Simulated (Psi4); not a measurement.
## Property calculation, with input and output: NO

The run: property calculation of NO, multiplicity 2. Method and program: PBE0/def2-SVP, UKS (Psi4 1.11).

The geometry comes from this level: PBE0-D4/def2-TZVP.

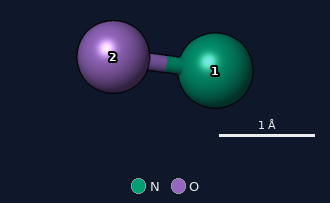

**Figure 1.** The structure as given in the input (ball-and-stick view, seen at a tilt; atoms are numbered from 1 in the order of the input).

## Input (no.dat)
```
memory 1.6 GB

molecule system {
  0 2
  N     -0.483620     0.177030    -0.243990
  O      0.483620    -0.177030     0.243990
  units angstrom
  symmetry c1
}

set basis def2-SVP
set reference uks
set puream true
set scf_type cd
set dft_radial_points 99
set dft_spherical_points 590
set cholesky_tolerance 1e-05
set maxiter 100

result, w = energy("pbe0", return_wfn=True)
oeprop(w, "DIPOLE", "QUADRUPOLE", "MULLIKEN_CHARGES", "LOWDIN_CHARGES")
print_variables()
```

Run on 1 thread of Intel Xeon @ 2.70GHz, 189 GiB of memory available, shared host.

Run as:
```bash
psi4 -n 1 no.dat no.out
```

## Log
```
Psi4 1.11 release

   => Loading Basis Set <=

    Name: DEF2-SVP
    Role: ORBITAL
    Keyword: BASIS

         ---------------------------------------------------------
                                   SCF
                              UKS Reference
                        1 Threads,   1525 MiB Core
         ---------------------------------------------------------

  ==> Geometry <==

    Molecular point group: c1
    Full point group: C_inf_v

    Geometry (in Angstrom), charge = 0, multiplicity = 2:

       Center              X                  Y                   Z               Mass
    ------------   -----------------  -----------------  -----------------  -----------------
         N           -0.000000000000    -0.000000000000    -0.607715640636    14.003074004430
         O            0.000000000000     0.000000000000     0.532037043765    15.994914619570

  Running in c1 symmetry.

  Rotational constants: A = ************  B =      1.73805  C =      1.73805 [cm^-1]
  Rotational constants: A = ************  B =  52105.40522  C =  52105.40522 [MHz]
  Nuclear repulsion =   26.000310596404550

  Charge       = 0
  Multiplicity = 2
  Electrons    = 15
  Nalpha       = 8
  Nbeta        = 7

  ==> Algorithm <==

  SCF Algorithm Type is CD.
  DIIS enabled.
  MOM disabled.
  Fractional occupation disabled.
  Guess Type is SAD.
  Energy threshold   = 1.00e-06
  Density threshold  = 1.00e-06
  Integral threshold = 1.00e-12

  ==> Primary Basis <==

  Basis Set: DEF2-SVP
    Blend: DEF2-SVP
    Number of shells: 12
    Number of basis functions: 28
    Number of Cartesian functions: 30
    Spherical Harmonics?: true
    Max angular momentum: 2

  ==> DFT Potential <==

   => LibXC <=

    Version 7.1.2

   => Composite Functional: PBE0 <=

    PBE0 Hyb-GGA Exchange-Correlation Functional

    Deriv               =              1
    GGA                 =           TRUE
    Meta                =          FALSE

    Exchange Hybrid     =           TRUE
    MP2 Hybrid          =          FALSE

   => Exchange Functionals <=

    0.7500   Perdew, Burke & Ernzerhof

   => Exact (HF) Exchange <=

    0.2500               HF

   => Correlation Functionals <=

    1.0000   Perdew, Burke & Ernzerhof

   => LibXC Density Thresholds  <==

    XC_HYB_GGA_XC_PBEH:  1.00E-15

   => Molecular Quadrature <=

    Radial Scheme          =       TREUTLER
    Pruning Scheme         =           NONE
    Nuclear Scheme         =       TREUTLER

    Blocking Scheme        =         OCTREE
    BS radius alpha        =              1
    Pruning alpha          =              1
    Radial Points          =             99
    Spherical Points       =            590
    Total Points           =         108873
    Total Blocks           =            894
    Max Points             =            256
    Max Functions          =             28
    Weights Tolerance      =       1.00E-15

  ==> Integral Setup <==

  ==> CDJK: Cholesky-decomposed J/K Matrices <==

    J tasked:                     Yes
    K tasked:                     Yes
    wK tasked:                     No
    Integrals threads:              1
    Memory [MiB]:                1059
    Algorithm:                   Core
    Integral Cache:              NONE
    Schwarz Cutoff:             1E-12
    Cholesky tolerance:      1.00E-05
    No. Cholesky vectors:         172

  Cached 100.0% of DFT collocation blocks in 0.083 [GiB].

  Minimum eigenvalue in the overlap matrix is 1.1638089106E-02.
  Reciprocal condition number of the overlap matrix is 3.6257666162E-03.
    Using symmetric orthogonalization.

  ==> Pre-Iterations <==

  SCF Guess: Superposition of Atomic Densities via on-the-fly atomic UHF (no occupation information).

   -------------------------
    Irrep   Nso     Nmo
   -------------------------
     A         28      28
   -------------------------
    Total      28      28
   -------------------------

  ==> Iterations <==

                        Total Energy        Delta E     RMS |[F,P]|

   @UKS iter SAD:  -129.29806223592740   -1.29298e+02   0.00000e+00
   @UKS iter   1:  -129.63698100603401   -3.38919e-01   6.26360e-03 ADIIS/DIIS
   @UKS iter   2:  -129.64483186391084   -7.85086e-03   4.49120e-03 ADIIS/DIIS
   @UKS iter   3:  -129.64812220807488   -3.29034e-03   3.04299e-03 ADIIS/DIIS
   @UKS iter   4:  -129.65075716212985   -2.63495e-03   4.15851e-04 ADIIS/DIIS
   @UKS iter   5:  -129.65082350194254   -6.63398e-05   7.60022e-05 DIIS
   @UKS iter   6:  -129.65082812555676   -4.62361e-06   2.36257e-05 DIIS
   @UKS iter   7:  -129.65082954921189   -1.42366e-06   1.01972e-05 DIIS
   @UKS iter   8:  -129.65082986248947   -3.13278e-07   3.20953e-06 DIIS
   @UKS iter   9:  -129.65082988519507   -2.27056e-08   6.44708e-07 DIIS
  Energy and wave function converged.

  ==> Post-Iterations <==

   Electrons on quadrature grid:
      Nalpha   =    7.9999999829 ; deviation = -1.711e-08
      Nbeta    =    6.9999999832 ; deviation = -1.677e-08
      Ntotal   =   14.9999999661 ; deviation = -3.388e-08

   @Spin Contamination Metric:   2.676119680E-03
   @S^2 Expected:                7.500000000E-01
   @S^2 Observed:                7.526761197E-01
   @S   Expected:                5.000000000E-01
   @S   Observed:                5.000000000E-01

    Orbital Energies [Eh]
    ---------------------

    Alpha Occupied:

       1A    -19.346283     2A    -14.520351     3A     -1.275316
       4A     -0.693066     5A     -0.561141     6A     -0.529758
       7A     -0.497964     8A     -0.224477

    Alpha Virtual:

       9A     -0.090213    10A      0.354899    11A      0.544413
      12A      0.679033    13A      0.694426    14A      0.733525
      15A      0.863359    16A      0.932227    17A      0.943783
      18A      1.253893    19A      1.897511    20A      1.901239
      21A      1.981171    22A      1.984522    23A      2.594994
      24A      2.596690    25A      2.719251    26A      3.250172
      27A      3.252084    28A      3.640152

    Beta Occupied:

       1A    -19.335540     2A    -14.503598     3A     -1.253297
       4A     -0.654890     5A     -0.519523     6A     -0.479701
       7A     -0.471345

    Beta Virtual:

       8A     -0.073178     9A     -0.026119    10A      0.370038
      11A      0.569424    12A      0.705836    13A      0.739485
      14A      0.744806    15A      0.874008    16A      0.948941
      17A      0.973735    18A      1.264046    19A      1.905926
      20A      1.941572    21A      2.034847    22A      2.035413
      23A      2.631414    24A      2.631550    25A      2.743207
      26A      3.257491    27A      3.293020    28A      3.654408

    Final Occupation by Irrep:
              A
    DOCC [     7 ]
    SOCC [     1 ]
    NA   [     8 ]
    NB   [     7 ]

  @UKS Final Energy:  -129.65082988519507

   => Energetics <=

    Nuclear Repulsion Energy =             26.0003105964045496
    One-Electron Energy =                -228.1901992061331725
    Two-Electron Energy =                  84.0855075740476821
    DFT Exchange-Correlation Energy =     -11.5464488495141229
    Empirical Dispersion Energy =           0.0000000000000000
    VV10 Nonlocal Energy =                  0.0000000000000000
    Total Energy =                       -129.6508298851950656

  UHF NO Occupations:
  HONO-2 :    6  A 1.9995727
  HONO-1 :    7  A 1.9993356
  HONO-0 :    8  A 1.0000000
  LUNO+0 :    9  A 0.0006644
  LUNO+1 :   10  A 0.0004273
  LUNO+2 :   11  A 0.0001674
  LUNO+3 :   12  A 0.0000740

Computation Completed

Properties will be evaluated at   0.000000,   0.000000,   0.000000 [a0]

Properties computed using the SCF density matrix

 Multipole Moments:

 ------------------------------------------------------------------------------------
     Multipole            Electronic (a.u.)      Nuclear  (a.u.)        Total (a.u.)
 ------------------------------------------------------------------------------------

 L = 1.  Multiply by 2.5417464519 to convert [e a0] to [Debye]
 Dipole X            :          0.0000000            0.0000000            0.0000000
 Dipole Y            :         -0.0000000            0.0000000           -0.0000000
 Dipole Z            :          0.0420237            0.0043215            0.0463452
 Magnitude           :                                                    0.0463452

 ------------------------------------------------------------------------------------

	total time  =          4 seconds =       0.07 minutes

Properties will be evaluated at   0.000000,   0.000000,   0.000000 [a0]
OEProp: No title given, name of density matrix used for the following properties is 'SCF alpha density'

 Multipole Moments:

 ------------------------------------------------------------------------------------
     Multipole            Electronic (a.u.)      Nuclear  (a.u.)        Total (a.u.)
 ------------------------------------------------------------------------------------

 L = 1.  Multiply by 2.5417464519 to convert [e a0] to [Debye]
 Dipole X            :          0.0000000            0.0000000            0.0000000
 Dipole Y            :         -0.0000000            0.0000000           -0.0000000
 Dipole Z            :          0.0420237            0.0043215            0.0463452
 Magnitude           :                                                    0.0463452

 L = 2.  Multiply by 1.3450342976 to convert [e a0^2] to [Debye ang]
 Quadrupole XX       :         -7.6646657            0.0000000           -7.6646657
 Quadrupole XY       :         -0.2782013            0.0000000           -0.2782013
 Quadrupole XZ       :         -0.0000000            0.0000000           -0.0000000
 Quadrupole YY       :         -7.0946595            0.0000000           -7.0946595
 Quadrupole YZ       :         -0.0000000            0.0000000            0.0000000
 Quadrupole ZZ       :        -25.7456311           17.3187196           -8.4269115
 Traceless XX        :          5.8369864           -5.7729065            0.0640799
 Traceless YY        :          6.4069926           -5.7729065            0.6340861
 Traceless ZZ        :        -12.2439790           11.5458131           -0.6981659

 ------------------------------------------------------------------------------------
  Mulliken Charges: (a.u.)
   Center  Symbol    Alpha    Beta     Spin     Total
       1     N     3.82997  3.12288  0.70708  0.04715
       2     O     4.17003  3.87712  0.29292 -0.04715

   Total alpha =  8.00000, Total beta =  7.00000, Total charge =  0.00000

  Lowdin Charges: (a.u.)
   Center  Symbol    Alpha    Beta     Spin     Total
       1     N     3.84440  3.16881  0.67559 -0.01320
       2     O     4.15560  3.83119  0.32441  0.01320

  Total alpha =  8.00000, Total beta =  7.00000, Total charge = -0.00000

  Variable Map:
  ----------------------------------------------------------------------------
  "CURRENT ENERGY"              =>    -129.650829885195
  "CURRENT REFERENCE ENERGY"    =>    -129.650829885195
  "DD SOLVATION ENERGY"         =>       0.000000000000
  "DFT FUNCTIONAL TOTAL ENERGY" =>    -129.650829885195
  "DFT TOTAL ENERGY"            =>    -129.650829885195
  "DFT VV10 ENERGY"             =>       0.000000000000
  "DFT XC ENERGY"               =>     -11.546448849514
  "GRID ELECTRONS ALPHA"        =>       7.999999982895
  "GRID ELECTRONS BETA"         =>       6.999999983230
  "GRID ELECTRONS TOTAL"        =>      14.999999966124
  "NUCLEAR REPULSION ENERGY"    =>      26.000310596405
  "ONE-ELECTRON ENERGY"         =>    -228.190199206133
  "PCM POLARIZATION ENERGY"     =>       0.000000000000
  "PE ENERGY"                   =>       0.000000000000
  "SCF ITERATION ENERGY"        =>    -129.650829885195
  "SCF ITERATIONS"              =>       9.000000000000
  "SCF TOTAL ENERGY"            =>    -129.650829885195
  "TWO-ELECTRON ENERGY"         =>      84.085507574048
  "XC GRID RADIAL POINTS"       =>      99.000000000000
  "XC GRID SPHERICAL POINTS"    =>     590.000000000000
  "XC GRID TOTAL POINTS"        =>  108873.000000000000

  Array Variable Map:
  ----------------------------------------------------------------------------
  "CURRENT DIPOLE"              =>       0.000000000000 ... 0.046345206983 1 by 3
  "DIPOLE"                      =>       0.000000000000 ... 0.046345206983 1 by 3
  "QUADRUPOLE"                  =>      -7.664665693599 ... -8.426911497173 1 by 6
  "SCF DIPOLE"                  =>       0.000000000000 ... 0.046345206983 1 by 3
  "SCF TOTAL ENERGIES"          =>    -129.298062235927 ... -129.650829885195 1 by 10

    Psi4 run time: 0:00:03.36
```

## Results in brief

| quantity | value |
| --- | --- |
| outcome | converged |
| total energy | −129.650830 hartree |
| basis functions | 28 |
| ⟨S²⟩ | 0.753 |
| dipole moment | 0.12 D |
| wall time | 4.8 s |
| peak memory | 0.29 GiB |
